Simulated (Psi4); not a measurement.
## Energy and gradient calculation of KCl (charge +1)

The run: energy and gradient calculation of KCl, charge +1, multiplicity 2. Method and program: CAM-B3LYP/def2-TZVPPD, UKS (Psi4 1.11).

The geometry is that of the parent species in another charge or spin state. The geometry comes from this level: PBE0-D4/def2-TZVP.

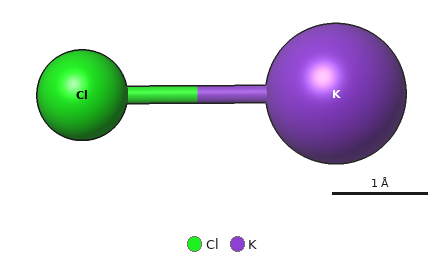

Fig. 1: The structure as given in the input (ball-and-stick view, seen on its broad side). Sticks mark near contacts. Bond lengths as drawn: Cl–K 2.68 Å.

Input file (calc.in)
```
memory 1600 MB

molecule {
  1 2
  Cl     1.142550    -0.405560     0.575750
  K     -1.142550     0.405560    -0.575750
  symmetry c1
  no_reorient
  no_com
}

set globals {
  basis def2-TZVPPD
  reference uks
  puream true
  e_convergence 1e-09
  d_convergence 1e-08
  scf_type pk
  dft_radial_points 99
  dft_spherical_points 590
  maxiter 100
}

gradient('cam-b3lyp')
```

Machine: 1 thread of Intel Xeon (Sapphire Rapids), 64 GiB of memory available, shared host.

Launched with:
```bash
psi4 -n 1 calc.in calc.out
```

What the program printed
```
Psi4 1.11 release

gradient() will perform analytic gradient computation.

   => Loading Basis Set <=

    Name: DEF2-TZVPPD
    Role: ORBITAL
    Keyword: BASIS

         ---------------------------------------------------------
                                   SCF
                              UKS Reference
                        1 Threads,   1525 MiB Core
         ---------------------------------------------------------

  ==> Geometry <==

    Molecular point group: c1
    Full point group: C_inf_v

    Geometry (in Angstrom), charge = 1, multiplicity = 2:

       Center              X                  Y                   Z               Mass
    ------------   -----------------  -----------------  -----------------  -----------------
         CL           1.142550000000    -0.405560000000     0.575750000000    34.968852682000
         K           -1.142550000000     0.405560000000    -0.575750000000    38.963706486400

  Running in c1 symmetry.

  Rotational constants: A = ************  B =      0.12658  C =      0.12658 [cm^-1]
  Rotational constants: A = ************  B =   3794.67268  C =   3794.67268 [MHz]
  Nuclear repulsion =   63.675166553815153

  Charge       = 1
  Multiplicity = 2
  Electrons    = 35
  Nalpha       = 18
  Nbeta        = 17

  ==> Algorithm <==

  SCF Algorithm Type is PK.
  DIIS enabled.
  MOM disabled.
  Fractional occupation disabled.
  Guess Type is SAD.
  Energy threshold   = 1.00e-09
  Density threshold  = 1.00e-08
  Integral threshold = 1.00e-12

  ==> Primary Basis <==

  Basis Set: DEF2-TZVPPD
    Blend: DEF2-TZVPPD
    Number of shells: 31
    Number of basis functions: 87
    Number of Cartesian functions: 97
    Spherical Harmonics?: true
    Max angular momentum: 3

  ==> DFT Potential <==

   => LibXC <=

    Version 7.1.2

   => Composite Functional: CAM-B3LYP <=

    CAM-B3LYP Hyb-GGA Exchange-Correlation Functional

    Deriv               =              1
    GGA                 =           TRUE
    Meta                =          FALSE

    Exchange Hybrid     =           TRUE
    MP2 Hybrid          =          FALSE

   => Exchange Functionals <=

    0.3500         Becke 88 [omega = 0.3300]
    0.4600   Short-range recipe for B88 functional - erf [omega = 0.3300]

   => Exact (HF) Exchange <=

    0.4600            HF,LR [omega = 0.3300]
    0.1900               HF

   => Correlation Functionals <=

    0.1900   Vosko, Wilk & Nusair (VWN5)
    0.8100   Lee, Yang & Parr

   => LibXC Density Thresholds  <==

    XC_HYB_GGA_XC_CAM_B3LYP:  1.00E-14

   => Molecular Quadrature <=

    Radial Scheme          =       TREUTLER
    Pruning Scheme         =           NONE
    Nuclear Scheme         =       TREUTLER

    Blocking Scheme        =         OCTREE
    BS radius alpha        =              1
    Pruning alpha          =              1
    Radial Points          =             99
    Spherical Points       =            590
    Total Points           =         112059
    Total Blocks           =            983
    Max Points             =            256
    Max Functions          =             85
    Weights Tolerance      =       1.00E-15

  ==> Integral Setup <==

  Using in-core PK algorithm.
   Calculation information:
      Number of atoms:                   2
      Number of AO shells:              31
      Number of primitives:             62
      Number of atomic orbitals:        97
      Number of basis functions:        87

      Integral cutoff                 1.00e-12
      Number of threads:                 1

  Performing in-core PK
  Using 21986118 doubles for integral storage.
  We computed 113547 shell quartets total.
  Whereas there are 123256 unique shell quartets.

  Computing range-separated integrals for PK
  We computed 113547 wK shell quartets total.
  Whereas there are 123256 wK unique shell quartets.

  ==> DiskJK: Disk-Based J/K Matrices <==

    J tasked:                  Yes
    K tasked:                  Yes
    wK tasked:                 Yes
    Omega:               3.300E-01
    Memory [MiB]:              931
    Schwarz Cutoff:          1E-12

  Cached 100.0% of DFT collocation blocks in 0.208 [GiB].

  Minimum eigenvalue in the overlap matrix is 2.9017397877E-03.
  Reciprocal condition number of the overlap matrix is 7.0797994834E-04.
    Using symmetric orthogonalization.

  ==> Pre-Iterations <==

  SCF Guess: Superposition of Atomic Densities via on-the-fly atomic UHF (no occupation information).

   -------------------------
    Irrep   Nso     Nmo
   -------------------------
     A         87      87
   -------------------------
    Total      87      87
   -------------------------

  ==> Iterations <==

                        Total Energy        Delta E     RMS |[F,P]|

   @UKS iter SAD: -1059.80553363667445   -1.05981e+03   0.00000e+00
   @UKS iter   1: -1059.92203777701957   -1.16504e-01   2.60977e-03 DIIS/ADIIS
   @UKS iter   2: -1059.93051307307906   -8.47530e-03   1.08492e-03 DIIS/ADIIS
   @UKS iter   3: -1059.93208958851710   -1.57652e-03   1.15461e-04 DIIS/ADIIS
   @UKS iter   4: -1059.93214147437857   -5.18859e-05   2.87355e-05 DIIS
   @UKS iter   5: -1059.93214466648146   -3.19210e-06   5.98690e-06 DIIS
   @UKS iter   6: -1059.93214483374800   -1.67267e-07   1.21722e-06 DIIS
   @UKS iter   7: -1059.93214487794512   -4.41971e-08   9.50755e-07 DIIS
   @UKS iter   8: -1059.93214492681818   -4.88731e-08   8.99274e-07 DIIS
   @UKS iter   9: -1059.93214504144157   -1.14623e-07   8.12409e-07 DIIS
   @UKS iter  10: -1059.93214533176092   -2.90319e-07   4.92078e-07 DIIS
   @UKS iter  11: -1059.93214548155402   -1.49793e-07   1.07023e-07 DIIS
   @UKS iter  12: -1059.93214548335527   -1.80125e-09   3.77087e-08 DIIS
   @UKS iter  13: -1059.93214548342326   -6.79847e-11   9.18629e-09 DIIS
  Energy and wave function converged.

  ==> Post-Iterations <==

   Electrons on quadrature grid:
      Nalpha   =   18.0000002371 ; deviation = 2.371e-07
      Nbeta    =   17.0000001805 ; deviation = 1.805e-07
      Ntotal   =   35.0000004176 ; deviation = 4.176e-07

   @Spin Contamination Metric:   3.288293467E-03
   @S^2 Expected:                7.500000000E-01
   @S^2 Observed:                7.532882935E-01
   @S   Expected:                5.000000000E-01
   @S   Observed:                5.000000000E-01

    Orbital Energies [Eh]
    ---------------------

    Alpha Occupied:

       1A   -130.075504     2A   -101.838400     3A    -13.489681
       4A    -10.833045     5A    -10.832931     6A    -10.832544
       7A     -9.768847     8A     -7.542643     9A     -7.520099
      10A     -7.519769    11A     -1.668254    12A     -1.128891
      13A     -1.024106    14A     -1.023333    15A     -1.021137
      16A     -0.667589    17A     -0.618657    18A     -0.611768

    Alpha Virtual:

      19A     -0.172011    20A     -0.112019    21A     -0.109808
      22A     -0.107431    23A     -0.063725    24A     -0.060828
      25A     -0.060684    26A     -0.058251    27A     -0.053245
      28A     -0.051351    29A     -0.041356    30A     -0.038797
      31A     -0.023499    32A     -0.020779    33A     -0.017490
      34A      0.012431    35A      0.051496    36A      0.052470
      37A      0.081336    38A      0.105242    39A      0.113637
      40A      0.117291    41A      0.124643    42A      0.124682
      43A      0.155229    44A      0.162361    45A      0.172653
      46A      0.330702    47A      0.352713    48A      0.386836
      49A      0.417561    50A      0.422161    51A      0.457059
      52A      0.465452    53A      0.491115    54A      0.524330
      55A      0.527690    56A      0.678090    57A      0.830615
      58A      0.948925    59A      0.988624    60A      0.988632
      61A      1.012398    62A      1.014528    63A      1.090896
      64A      1.707275    65A      1.708670    66A      1.751520
      67A      1.782118    68A      1.807104    69A      1.894908
      70A      1.897446    71A      1.908727    72A      1.911518
      73A      1.930882    74A      1.966894    75A      2.043486
      76A      2.096276    77A      2.140300    78A      2.259789
      79A      7.936693    80A      7.939699    81A      7.963682
      82A      7.988291    83A      8.004623    84A     10.532962
      85A     10.568056    86A     10.659374    87A     24.592081

    Beta Occupied:

       1A   -130.075506     2A   -101.830986     3A    -13.489685
       4A    -10.833014     5A    -10.832936     6A    -10.832568
       7A     -9.762039     8A     -7.519723     9A     -7.515926
      10A     -7.515582    11A     -1.668246    12A     -1.077074
      13A     -1.023909    14A     -1.023360    15A     -1.015060
      16A     -0.603356    17A     -0.596320

    Beta Virtual:

      18A     -0.376539    19A     -0.171757    20A     -0.110477
      21A     -0.109667    22A     -0.106894    23A     -0.063669
      24A     -0.060034    25A     -0.059938    26A     -0.052748
      27A     -0.052134    28A     -0.050957    29A     -0.039938
      30A     -0.038833    31A     -0.022962    32A     -0.018494
      33A     -0.017464    34A      0.014174    35A      0.066442
      36A      0.066966    37A      0.086398    38A      0.114330
      39A      0.114466    40A      0.119164    41A      0.124863
      42A      0.124865    43A      0.161977    44A      0.163056
      45A      0.173755    46A      0.356687    47A      0.356812
      48A      0.390896    49A      0.459798    50A      0.459885
      51A      0.465273    52A      0.494959    53A      0.496919
      54A      0.526337    55A      0.527996    56A      0.680129
      57A      0.845578    58A      0.951579    59A      0.988630
      60A      0.988632    61A      1.013262    62A      1.014548
      63A      1.093789    64A      1.737579    65A      1.738517
      66A      1.779783    67A      1.785723    68A      1.817053
      69A      1.944875    70A      1.946539    71A      1.950126
      72A      1.950476    73A      1.969728    74A      1.970606
      75A      2.058521    76A      2.147219    77A      2.149402
      78A      2.269617    79A      7.955377    80A      7.955959
      81A      7.979487    82A      7.990453    83A      8.009210
      84A     10.570022    85A     10.574766    86A     10.666013
      87A     24.604576

    Final Occupation by Irrep:
              A
    DOCC [    17 ]
    SOCC [     1 ]
    NA   [    18 ]
    NB   [    17 ]

  @UKS Final Energy: -1059.93214548342326

   => Energetics <=

    Nuclear Repulsion Energy =             63.6751665538151528
    One-Electron Energy =               -1579.2247808221804917
    Two-Electron Energy =                 502.9208953023813251
    DFT Exchange-Correlation Energy =     -47.3034265174392559
    Empirical Dispersion Energy =           0.0000000000000000
    VV10 Nonlocal Energy =                  0.0000000000000000
    Total Energy =                      -1059.9321454834232554

  UHF NO Occupations:
  HONO-2 :   16  A 1.9998561
  HONO-1 :   17  A 1.9986366
  HONO-0 :   18  A 1.0000000
  LUNO+0 :   19  A 0.0013634
  LUNO+1 :   20  A 0.0001439
  LUNO+2 :   21  A 0.0001366
  LUNO+3 :   22  A 0.0000007

Computation Completed

Properties will be evaluated at   0.000000,   0.000000,   0.000000 [a0]

Properties computed using the SCF density matrix

 Multipole Moments:

 ------------------------------------------------------------------------------------
     Multipole            Electronic (a.u.)      Nuclear  (a.u.)        Total (a.u.)
 ------------------------------------------------------------------------------------

 L = 1.  Multiply by 2.5417464519 to convert [e a0] to [Debye]
 Dipole X            :          2.5729075           -4.3182132           -1.7453057
 Dipole Y            :         -0.9132802            1.5327947            0.6195145
 Dipole Z            :          1.2965312           -2.1760196           -0.8794884
 Magnitude           :                                                    2.0502171

 ------------------------------------------------------------------------------------

	total time  =          9 seconds =       0.15 minutes

         ------------------------------------------------------------
                                   SCF GRAD
         ------------------------------------------------------------

  ==> Geometry <==

    Molecular point group: c1
    Full point group: C_inf_v

    Geometry (in Angstrom), charge = 1, multiplicity = 2:

       Center              X                  Y                   Z               Mass
    ------------   -----------------  -----------------  -----------------  -----------------
         CL           1.142550000000    -0.405560000000     0.575750000000    34.968852682000
         K           -1.142550000000     0.405560000000    -0.575750000000    38.963706486400

  Nuclear repulsion =   63.675166553815153

  ==> Basis Set <==

  Basis Set: DEF2-TZVPPD
    Blend: DEF2-TZVPPD
    Number of shells: 31
    Number of basis functions: 87
    Number of Cartesian functions: 97
    Spherical Harmonics?: true
    Max angular momentum: 3

  ==> DirectJKGrad: Integral-Direct SCF Gradients <==

    Gradient:                    1
    J tasked:                  Yes
    K tasked:                  Yes
    wK tasked:                 Yes
    Omega:               3.300E-01
    Integrals threads:           1
    Schwarz Cutoff:          1E-12

  ==> DFT Potential <==

   => LibXC <=

    Version 7.1.2

   => Composite Functional: CAM-B3LYP <=

    CAM-B3LYP Hyb-GGA Exchange-Correlation Functional

    Deriv               =              1
    GGA                 =           TRUE
    Meta                =          FALSE

    Exchange Hybrid     =           TRUE
    MP2 Hybrid          =          FALSE

   => Exchange Functionals <=

    0.3500         Becke 88 [omega = 0.3300]
    0.4600   Short-range recipe for B88 functional - erf [omega = 0.3300]

   => Exact (HF) Exchange <=

    0.4600            HF,LR [omega = 0.3300]
    0.1900               HF

   => Correlation Functionals <=

    0.1900   Vosko, Wilk & Nusair (VWN5)
    0.8100   Lee, Yang & Parr

   => LibXC Density Thresholds  <==

    XC_HYB_GGA_XC_CAM_B3LYP:  1.00E-14

   => Molecular Quadrature <=

    Radial Scheme          =       TREUTLER
    Pruning Scheme         =           NONE
    Nuclear Scheme         =       TREUTLER

    Blocking Scheme        =         OCTREE
    BS radius alpha        =              1
    Pruning alpha          =              1
    Radial Points          =             99
    Spherical Points       =            590
    Total Points           =         112059
    Total Blocks           =            983
    Max Points             =            256
    Max Functions          =             85
    Weights Tolerance      =       1.00E-15

  -Total Gradient:
     Atom            X                  Y                   Z
    ------   -----------------  -----------------  -----------------
       1       -0.024494607892     0.008694615162    -0.012343242825
       2        0.024488742924    -0.008692533321     0.012340287361

	total time  =          4 seconds =       0.07 minutes

    Psi4 run time: 0:00:14.07
```

Key numbers

```tsv
quantity	value
outcome	converged
total energy	−1059.932145 hartree
basis functions	87
largest force	1.480 eV/Å
⟨S²⟩	0.753
wall time	15 s
peak memory	0.62 GiB
```
